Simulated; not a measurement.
**How settings change the result for C(111) slab, H on the bottom face (117 atoms)**

Aim: see how far forces and energy of C(111) slab, H on the bottom face (117 atoms) move when the settings change, and what each change costs. A setting counts as converged where the r.m.s. difference of forces stays under 1 % of the r.m.s. force.

Calculated with an electronic-structure code; Kohn-Sham DFT, PBE+D3(BJ), PAW (set soft_2), plane waves.

### Step 1. The structure

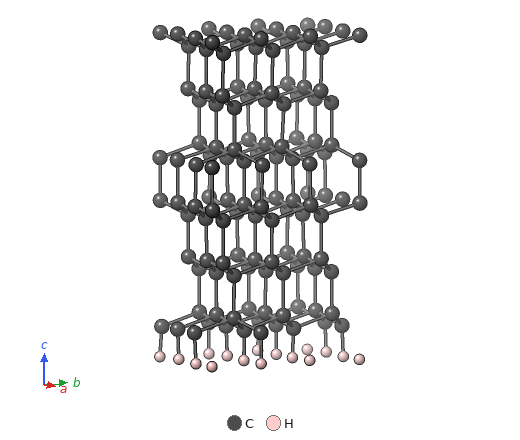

The starting structure, seen from the side, with the c axis up (carbon dark grey, hydrogen pink). Bonds to atoms that aren't drawn are left out. Some periodic images of atoms are drawn too.

The cell holds 117 atoms: 108 C and 9 H. Its edges and angles: a = 7.567 Å, b = 7.567 Å, c = 23.902 Å, α = 90.0°, β = 90.0°, γ = 120.0°. It derives from C (diamond-structure). Diamond-structure C (a = 3.567 Å), (111) slab of 12 atomic planes, 3 x 3 surface cells, H on the broken bonds of the bottom face, 12 Å of vacuum; displaced by a Gaussian of 0.02 Å. Regions: slab, 108 atoms (108 C); hydrogen, 9 atoms (9 H). Vacuum lies along c.

Before any run, some limits are plain. Beside vacuum, support functions can miss their usual error bounds without a warning. The main run has no spin polarisation, so any moments at edges, vacancies or dangling bonds can't form in it. The electron count is odd and the run has no spin polarisation.

### Step 2. Plane-wave single point

The first run fixes the reference, at a cutoff of 420 eV.

input.yaml

```yaml
crystal:
  lattice:
    - [7.56675, 0.0, 0.0]
    - [-3.78337, 6.553, 0.0]
    - [0.0, 0.0, 23.90189]
  atoms:
    - { symbol: C, position: [0.44636, 0.89411, 0.31789] }
    - { symbol: C, position: [0.33013, 0.99984, 0.29723] }
    - { symbol: C, position: [0.22441, 0.78093, 0.4041] }
    - { symbol: C, position: [0.44432, 0.89064, 0.38248] }
    - { symbol: C, position: [0.33256, 0.00113, 0.49108] }
    - { symbol: C, position: [0.22723, 0.78237, 0.46955] }
    - { symbol: C, position: [0.44776, 0.89072, 0.57739] }
    - { symbol: C, position: [0.32868, 0.99877, 0.55656] }
    - { symbol: C, position: [0.22606, 0.7832, 0.66293] }
    - { symbol: C, position: [0.44608, 0.89189, 0.64197] }
    - { symbol: C, position: [0.33353, 0.99867, 0.74951] }
    - { symbol: C, position: [0.22756, 0.78049, 0.72753] }
    - { symbol: C, position: [0.44091, 0.55334, 0.31809] }
    - { symbol: C, position: [0.33373, 0.66581, 0.29658] }
    - { symbol: C, position: [0.22365, 0.44626, 0.40422] }
    - { symbol: C, position: [0.44706, 0.55739, 0.38222] }
    - { symbol: C, position: [0.33374, 0.66641, 0.49076] }
    - { symbol: C, position: [0.21864, 0.44146, 0.46934] }
    - { symbol: C, position: [0.44297, 0.55996, 0.57613] }
    - { symbol: C, position: [0.33473, 0.669, 0.55385] }
    - { symbol: C, position: [0.22483, 0.44372, 0.66203] }
    - { symbol: C, position: [0.44125, 0.55698, 0.64384] }
    - { symbol: C, position: [0.33142, 0.66919, 0.74946] }
    - { symbol: C, position: [0.22137, 0.44434, 0.72746] }
    - { symbol: C, position: [0.77414, 0.8907, 0.31831] }
    - { symbol: C, position: [0.65998, 0.99789, 0.29683] }
    - { symbol: C, position: [0.55018, 0.77892, 0.40395] }
    - { symbol: C, position: [0.77926, 0.88441, 0.38228] }
    - { symbol: C, position: [0.66764, 0.99942, 0.49042] }
    - { symbol: C, position: [0.55401, 0.76908, 0.46846] }
    - { symbol: C, position: [0.77897, 0.88652, 0.57629] }
    - { symbol: C, position: [0.66691, 0.00624, 0.55425] }
    - { symbol: C, position: [0.55634, 0.77981, 0.66257] }
    - { symbol: C, position: [0.78006, 0.88462, 0.64103] }
    - { symbol: C, position: [0.66557, 0.00133, 0.748] }
    - { symbol: C, position: [0.56076, 0.78018, 0.72936] }
    - { symbol: C, position: [0.44381, 0.22334, 0.31893] }
    - { symbol: C, position: [0.33205, 0.32795, 0.29858] }
    - { symbol: C, position: [0.22297, 0.11128, 0.40541] }
    - { symbol: C, position: [0.44586, 0.22135, 0.38312] }
    - { symbol: C, position: [0.33898, 0.33714, 0.49164] }
    - { symbol: C, position: [0.21958, 0.11034, 0.4695] }
    - { symbol: C, position: [0.44363, 0.22188, 0.57526] }
    - { symbol: C, position: [0.33566, 0.33152, 0.55641] }
    - { symbol: C, position: [0.22058, 0.10895, 0.66279] }
    - { symbol: C, position: [0.44299, 0.22101, 0.64092] }
    - { symbol: C, position: [0.33211, 0.33253, 0.74846] }
    - { symbol: C, position: [0.2228, 0.11342, 0.72781] }
    - { symbol: C, position: [0.77769, 0.55791, 0.31911] }
    - { symbol: C, position: [0.66701, 0.66717, 0.29625] }
    - { symbol: C, position: [0.55633, 0.44414, 0.40235] }
    - { symbol: C, position: [0.78283, 0.55643, 0.38402] }
    - { symbol: C, position: [0.66212, 0.66646, 0.49179] }
    - { symbol: C, position: [0.55565, 0.44842, 0.46902] }
    - { symbol: C, position: [0.77972, 0.54749, 0.57764] }
    - { symbol: C, position: [0.66292, 0.66283, 0.55594] }
    - { symbol: C, position: [0.55233, 0.44365, 0.6645] }
    - { symbol: C, position: [0.77675, 0.56296, 0.64282] }
    - { symbol: C, position: [0.66464, 0.66456, 0.74929] }
    - { symbol: C, position: [0.55998, 0.45025, 0.72696] }
    - { symbol: C, position: [0.11327, 0.89423, 0.31835] }
    - { symbol: C, position: [0.00644, 0.00722, 0.29642] }
    - { symbol: C, position: [0.88883, 0.77574, 0.40516] }
    - { symbol: C, position: [0.1109, 0.89044, 0.38125] }
    - { symbol: C, position: [0.99927, 0.99985, 0.48952] }
    - { symbol: C, position: [0.89054, 0.777, 0.47101] }
    - { symbol: C, position: [0.10667, 0.88637, 0.57671] }
    - { symbol: C, position: [0.99939, 0.99746, 0.55494] }
    - { symbol: C, position: [0.88874, 0.77306, 0.66236] }
    - { symbol: C, position: [0.11162, 0.89073, 0.64265] }
    - { symbol: C, position: [0.0002, 0.99854, 0.7465] }
    - { symbol: C, position: [0.88891, 0.77988, 0.72842] }
    - { symbol: C, position: [0.77923, 0.22245, 0.31844] }
    - { symbol: C, position: [0.66648, 0.33317, 0.29681] }
    - { symbol: C, position: [0.5629, 0.1173, 0.40485] }
    - { symbol: C, position: [0.78058, 0.22331, 0.38359] }
    - { symbol: C, position: [0.66452, 0.33378, 0.48966] }
    - { symbol: C, position: [0.55816, 0.11017, 0.4689] }
    [... 33 atom lines left out ...]
    - { symbol: H, position: [0.33574, 0.33458, 0.25279] }
    - { symbol: H, position: [0.66252, 0.66111, 0.25151] }
    - { symbol: H, position: [0.99613, 0.99732, 0.2501] }
    - { symbol: H, position: [0.66476, 0.33092, 0.2507] }
    - { symbol: H, position: [0.99967, 0.65902, 0.25242] }
    - { symbol: H, position: [0.00082, 0.32883, 0.251] }
kpoints:
  mp_grid: { grid: [2, 2, 1] }
hamiltonian:
  xc: pbe
  dispersion: d3bj
scf:
  occupations: { method: gaussian, width: 0.025 }
output:
  forces: true
  populations: true
  dos:
    method: { smearing: { sigma: 0.08 } }
    de: 0.1
    projected:
      site_lists:
        C: [C]
        H: [H]
        hydrogen: [108, 109, 110, 111, 112, 113, 114, 115, 116]
  eigenvalues: true
  write_density: true
  write_potential: true
  volumetric_format: npy
  elf: true
```

Launch:

```console
> dft run input.yaml --threads 8 --pin off --max-ram 15872MiB --backend cpu --events-out ev --progress --plain --runs-dir out
```

Numbers of over 12 decimals in the logs are rounded to 6 here.

Log:

```text
Engine: dft, x86_64-unknown-linux-gnu
Pseudopotentials: kind: paw
Pseudopotential: C, paw, valence charge 4, recommended cutoff 420 eV (normal), C.paw
Pseudopotential: H, paw, valence charge 1, recommended cutoff 420 eV (normal), H.paw
[... 5 lines on functional and potentials left out ...]
Crystal: 117 atoms, lattice volume = 1185.173 Å³
Basis set: ecut = 420 eV, 23131 PW (Γ), exchange–correlation on 108×108×320 points (8 copies of the dense FFT grid, shifted against one another)
Bands: 338, of which v1, the nominal top of the filled ones, is band 221 counted from 1 (220 counted from 0)
Symmetry: 1 space group operations
Space group: P1 (ITA 1), of the structure as read, at distance tolerance 1.1e-4 Å
k-points: 4
[... 5 lines on functional and potentials left out ...]
Initial density: superposition of atomic densities (neutral atoms: chi_scale 0, normalization atom), corrected by the library's trained network
Initial wavefunctions: pseudopotential atomic-orbital guess
Functional: x = pbe(κ = 0.804, μ = 0.219515), c = pbe(β = 0.066725)
SCF iter   1: F=—  HF=-27229.013303 eV  |F-HF|=—  |Δ(HF+E_count)|=         —  Δρ=1.85e-2  dr2=2.77e1  ethr=1.77e-3  ⟨swp⟩=7.8  Hψ=7529  notcnv=0  defer=351
preconditioner: auto → LDOS  [insulator: Δε(μ)=0.048 eV  Ē_g=16.272 eV  σ=0.025 eV  W_gap=0.81  n_scr=250 (ndim 8)  ℏωp=22.7 eV  f_vac=0.403  D(μ)=15.03/eV (n_scr^D=64)  ε∞_Penn≈2.9  β→1.0]
SCF iter   2: F=—  HF=-27227.690404 eV  |F-HF|=—  |Δ(HF+E_count)|=    1.32e0  Δρ=1.21e-2  dr2=4.59e0  ethr=1.77e-3  ⟨swp⟩=2.2  Hψ=1584  notcnv=0  defer=448
SCF iter   3: F=—  HF=-27227.889417 eV  |F-HF|=—  |Δ(HF+E_count)|=   1.99e-1  Δρ=8.72e-3  dr2=3.20e0  ethr=1.04e-3  ⟨swp⟩=2.2  Hψ=1984  notcnv=0  defer=442
SCF iter   4: F=—  HF=-27227.511722 eV  |F-HF|=—  |Δ(HF+E_count)|=   3.78e-1  Δρ=7.12e-3  dr2=1.93e0  ethr=7.25e-4  ⟨swp⟩=2.2  Hψ=1525  notcnv=0  defer=445
SCF iter   5: F=—  HF=-27227.382563 eV  |F-HF|=—  |Δ(HF+E_count)|=   1.29e-1  Δρ=5.58e-3  dr2=1.11e0  ethr=4.37e-4  ⟨swp⟩=2.2  Hψ=1570  notcnv=0  defer=442
SCF iter   6: F=—  HF=-27227.318395 eV  |F-HF|=—  |Δ(HF+E_count)|=   6.42e-2  Δρ=4.53e-3  dr2=6.41e-1  ethr=2.52e-4  ⟨swp⟩=2.0  Hψ=933  notcnv=0  defer=442
SCF iter   7: F=—  HF=-27227.297039 eV  |F-HF|=—  |Δ(HF+E_count)|=   2.14e-2  Δρ=3.35e-3  dr2=3.27e-1  ethr=1.45e-4  ⟨swp⟩=2.5  Hψ=1933  notcnv=0  defer=442
SCF iter   8: F=—  HF=-27227.294989 eV  |F-HF|=—  |Δ(HF+E_count)|=   2.05e-3  Δρ=2.16e-3  dr2=1.47e-1  ethr=7.41e-5  ⟨swp⟩=2.8  Hψ=1575  notcnv=0  defer=442
SCF iter   9: F=—  HF=-27227.277834 eV  |F-HF|=—  |Δ(HF+E_count)|=   1.72e-2  Δρ=1.33e-3  dr2=4.45e-2  ethr=3.33e-5  ⟨swp⟩=2.8  Hψ=1565  notcnv=0  defer=442
SCF iter  10: F=—  HF=-27227.277325 eV  |F-HF|=—  |Δ(HF+E_count)|=   5.10e-4  Δρ=9.13e-4  dr2=1.92e-2  ethr=1.01e-5  ⟨swp⟩=3.2  Hψ=1688  notcnv=0  defer=442
[...]
SCF iter  19: F=—  HF=-27227.277053 eV  |F-HF|=—  |Δ(HF+E_count)|=   3.37e-4  Δρ=4.26e-5  dr2=4.02e-5  ethr=1.65e-8  ⟨swp⟩=2.0  Hψ=1047  notcnv=0  defer=439
SCF iter  20: F=—  HF=-27227.277064 eV  |F-HF|=—  |Δ(HF+E_count)|=   1.13e-5  Δρ=2.68e-5  dr2=1.54e-5  ethr=9.13e-9  ⟨swp⟩=2.8  Hψ=1433  notcnv=0  defer=439
SCF iter  21: F=—  HF=-27227.277073 eV  |F-HF|=—  |Δ(HF+E_count)|=   8.90e-6  Δρ=1.76e-5  dr2=6.72e-6  ethr=3.50e-9  ⟨swp⟩=2.0  Hψ=1247  notcnv=0  defer=439
SCF iter  22: F=—  HF=-27227.277074 eV  |F-HF|=—  |Δ(HF+E_count)|=   1.16e-6  Δρ=1.30e-5  dr2=3.37e-6  ethr=1.52e-9  ⟨swp⟩=2.0  Hψ=1144  notcnv=0  defer=439
SCF iter  23: F=—  HF=-27227.277075 eV  |F-HF|=—  |Δ(HF+E_count)|=   6.36e-7  Δρ=9.25e-6  dr2=2.06e-6  ethr=7.64e-10  ⟨swp⟩=2.0  Hψ=1335  notcnv=0  defer=439
SCF iter  24: F=—  HF=-27227.277077 eV  |F-HF|=—  |Δ(HF+E_count)|=   2.03e-6  Δρ=6.14e-6  dr2=9.31e-7  ethr=4.68e-10  ⟨swp⟩=2.2  Hψ=1303  notcnv=0  defer=439
SCF iter  25: F=—  HF=-27227.277077 eV  |F-HF|=—  |Δ(HF+E_count)|=   6.01e-7  Δρ=3.60e-6  dr2=4.29e-7  ethr=2.11e-10  ⟨swp⟩=2.0  Hψ=1264  notcnv=0  defer=439
SCF iter  26: F=—  HF=-27227.277077 eV  |F-HF|=—  |Δ(HF+E_count)|=   1.98e-8  Δρ=2.90e-6  dr2=2.25e-7  ethr=9.74e-11  ⟨swp⟩=2.0  Hψ=1372  notcnv=0  defer=439
SCF iter  27: F=—  HF=-27227.277078 eV  |F-HF|=—  |Δ(HF+E_count)|=   5.19e-7  Δρ=2.07e-6  dr2=1.19e-7  ethr=5.10e-11  ⟨swp⟩=2.2  Hψ=1691  notcnv=0  defer=439
SCF iter  28: F=-27227.277078 eV  HF=-27227.277078 eV  |F-HF|=8.77e-8  |Δ(HF+E_count)|=   1.21e-7  Δρ=1.64e-6  dr2=7.14e-8  ethr=2.27e-11  ⟨swp⟩=32.5  Hψ=16558  notcnv=0
SCF 1 converged in 28 iterations: F = -27227.277078 eV  dr2 = 7.14e-8
  greatest PAW one-centre occupation: 0.662 electrons in one spin orbital (limit 2), on the C atom at site 34 (counted from 0), in its partial waves of l = 0
WARN: The output density's exchange-correlation potential varies sharply where the density is thin. Do not read a vacuum level from v_tot or v_xc, or from such a field of the output density. On a cell that repeats whose density bears no net charge and no dipole along the vacuum's axis use v_es (v_loc + v_h of the components); [...]
SCF converged after 28 iterations
Free energy (F): -27227.277078 eV
Harris-Foulkes:  -27227.277078 eV  (|F-HF|=8.77e-8)
Internal energy: -27227.251397 eV  (E = F + TS)
E sigma→0 (E₀):  -27227.264237 eV
Entropy (-TS):   -0.025682 eV (-0.220 meV/atom)
Fermi energy:    5.600721 eV
--- Per-component energies (eV) ---
  E_band       = -1809.309743
  E_kinetic    = 10038.585225
  E_local      = -324919.377282  (includes V_loc(G=0)·N_el)
  E_nonlocal   = 2900.418637
  E_hartree    = 158750.120241
  E_xc         = -5322.654213
  E_vxc        = -6608.755024  (∫ρ·V_xc dr)
  E_paw        = -10716.762130  (= ΣΔE_a)
  E_vpaw       = -720.314529  (= ΣTr[D̂ρ^β])
  E_aug_tail   = -0.011252  (compensation charges beyond the density's cutoff)
  E_ewald      = 142061.104810
  E_disp       = -18.675433  (pairwise vdW)
  E_smearing   = -0.025682  (= −TS)
  E_closure    = 0.000000  (closes the sum)
  Σ components = -27227.277078   (vs F -27227.277078, Δ=0.00e0)
--- Forces (eV/Å), atoms counted from 1 ---
  atom   1  C     -0.71661293    -1.57256829    -0.37996290
  atom   2  C      0.91431272     0.91181822     0.67148725
  atom   3  C     -0.55006323     0.02679726     0.14378621
  atom   4  C      0.24561452     0.59202011     0.22979601
  atom   5  C      0.44258986    -0.27639461     0.00041173
  atom   6  C     -0.70706717    -0.82153102    -0.61436404
  atom   7  C     -0.97782309     0.39257879    -0.85272138
  atom   8  C      1.00732005     0.04398350    -1.14722665
  atom   9  C     -0.16943582    -1.08187247    -0.41731471
  atom  10  C      0.57541886    -0.20534951     0.04906091
  atom  11  C      0.05082653     0.87914136    -3.82033181
  atom  12  C     -1.12932883    -0.11828186     4.16882481
  atom  13  C      0.95798201     0.50008913    -0.57611074
  atom  14  C     -0.04726094     0.41796279     1.70648340
[...]
atom 116  H      0.04385157     0.23194037    -0.64713838
  atom 117  H     -0.21436290     0.11481813     0.73672264
  max |Σ_I F_I| component: 1.89e-4 eV/Å
--- Band table (eV) ---
  k-point 0: bands = ["-16.8606", "-16.2343", "-15.3762", "-14.2926", [... 322 levels ...], "13.6236", "13.6420", "13.6635", "13.9949", "14.1455", "14.1624", "14.2365", "14.2585", "14.2938", "14.3187", "14.3438", "14.3754"]
[...]
--- Löwdin populations: 117 sites ---
  site symbol       q [e]
     0      C      3.9621
     1      C      4.1290
     2      C      3.9861
[...]
116      H      0.8584
  spilling = 0.004689 (of n_electrons = 441.000000)
```

Wall time 26 s (8 threads of AMD EPYC 9R45, shared host); peak memory 7.3 GiB; 3.1 min of CPU time.

The column dr2 measures how far the density is from self-consistency, as an energy; F and HF (Harris–Foulkes) agree once it is small.

The program notes that the exchange-correlation potential is rough where the density is thin.

Read from the output:

- free energy: -27227.2771 eV
- free energy per atom: -232.7118 eV/atom
- SCF cycles: 28
- r.m.s. force component: 1.271 eV/Å
- longest force: 5.132 eV/Å
- Fermi energy: 5.601 eV
- levels partly filled by over 2 per cent: 12
- spilling of the projection: 0.004689

The r.m.s. force component of 1.3 eV/Å sets the scale for the differences below.

(Part 1 of 3 ends here.)

[Logs are printed without paths, hosts, clocks, repeated set-up lines and the standing remarks that a program may print on its own settings, such as how far it seeks lower states.]

[Hosts, paths, dates, database ids (printed as entryN), source tags and the programs' standing remarks are cut or masked in the printed files.]
